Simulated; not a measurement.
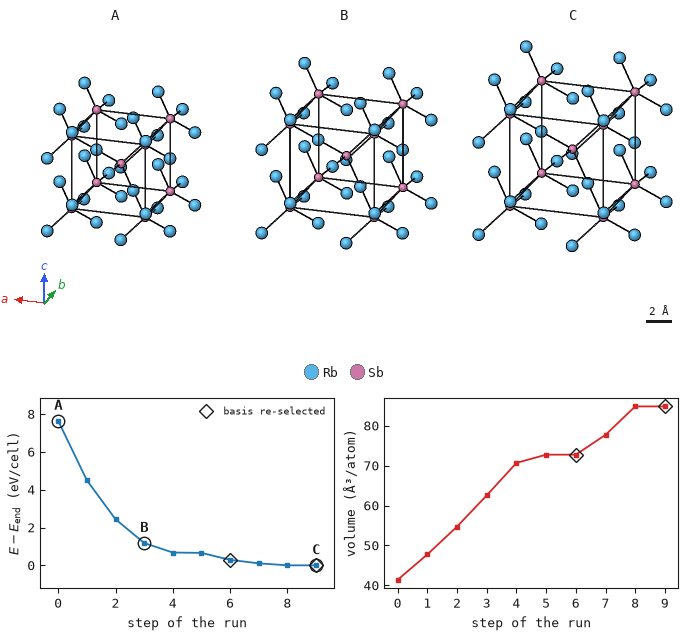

Frames of a relaxation of crystalline Rb$_{2}$Sb (built on the cuprite_224 type) (coarse preliminary run), marked on the history of the run. A ball-and-stick model of the cell of the calculation, seen from a free direction.

Case: cuprite type (Pn-3m, No. 224).

The calculation used an electronic-structure code, DFT PBE, scalar-relativistic, plane waves, PAW.

The input:
```yaml
crystal:
  lattice:
    - [6.2861508111, 0.0, 0.0]
    - [0.0, 6.2861508111, 0.0]
    - [0.0, 0.0, 6.2861508111]
  atoms:
    - { symbol: Rb, position: [0.25, 0.25, 0.25] }
    - { symbol: Rb, position: [0.25, 0.75, 0.75] }
    - { symbol: Rb, position: [0.75, 0.75, 0.25] }
    - { symbol: Rb, position: [0.75, 0.25, 0.75] }
    - { symbol: Sb, position: [0.0, 0.0, 0.0] }
    - { symbol: Sb, position: [0.5, 0.5, 0.5] }
basis:
  ecutwfc: 420
kpoints:
  mp_grid: { grid: [4, 4, 4] }
hamiltonian:
  xc: pbe
scf:
  occupations: { method: gaussian, width: 0.1 }
  lower_state_search: "off"
output:
  forces: true
  stress: true
  eigenvalues: true
relax:
  adjacent_minimum: "off"
  f_tol: 0.04
  max_steps: 70
  cell: { stress_tol: 0.4 }
```

Run as
```bash
dft run input.yaml --threads 1 --pin off --max-ram 2560MiB --backend cpu --events-out ev --progress --plain --runs-dir out
```

**Describe the path.**

The atoms keep their places relative to the cell (all moves are under 0.005 Å). Cell: a = b = c 6.286 → 7.984 Å (+27.0 %). Volume +104.9 %. Near-neighbour distances that change, for instance: Rb1–Sb5 2.722 → 3.457 Å. The space group stays Pn-3m (No. 224). Over 7 accepted moves (9 points after the start) the energy falls by 7.641 eV per cell of the calculation. All forces vanish by symmetry, so only the cell relaxes. Pressure: 16.83 GPa at the start and 0.13 GPa at the end. The SCF was repeated twice at an unchanged geometry on a basis and grid sized afresh for the cell, which shifted the energy by 0.370 eV per cell of the calculation at most. Energy changes below include the shifts from bases selected anew. From step 0 to 3: volume +51.1 %, energy −6.459 eV per cell of the calculation. From step 3 to 9: volume +35.6 %, energy −1.182 eV per cell of the calculation.

```csv
step,"E − E(0), meV/atom","pressure, GPa","volume, Å³/atom",note
0,0.00,16.83,41.400,
1,-523.94,10.21,47.755,
2,-866.90,5.92,54.729,
3,-1076.44,2.88,62.555,
4,-1160.61,0.52,70.678,
5,-1163.59,-0.05,72.747,
6,-1225.30,1.29,72.747,"same geometry, new basis"
7,-1255.64,0.71,77.706,
8,-1273.23,0.13,84.832,
9,-1273.48,0.13,84.832,"same geometry, new basis"
```

Time and hardware: the PBE cell relaxation behind this (6 atoms in its input) took 2.4 min of wall time on one thread of Intel Xeon Platinum 8488C (Sapphire Rapids), with a peak memory of 0.68 GiB. The host was shared with other jobs. The program was a development build.
